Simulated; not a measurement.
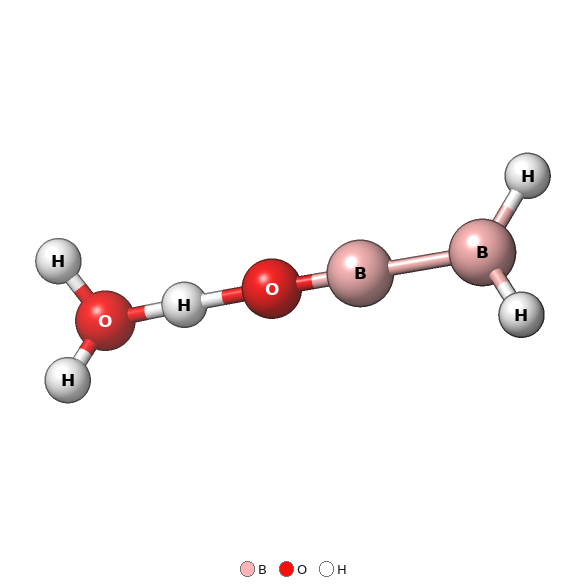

The species has charge +1 and is a spin singlet. The geometry was computed by an optimisation with PBE-D4/def2-SVP. No frequency run is at hand to confirm it as a minimum. Level of theory: RKS PBE-D4/def2-SVP.

What does the calculation give?

The species is B2H5O2(+).
- dispersion correction: −7.8 kJ/mol

Run time: the run behind this (9 atoms in its input) took 18 s (wall time) on 2 threads of Arm Neoverse V2. The host was shared with other jobs. The program was a development build.
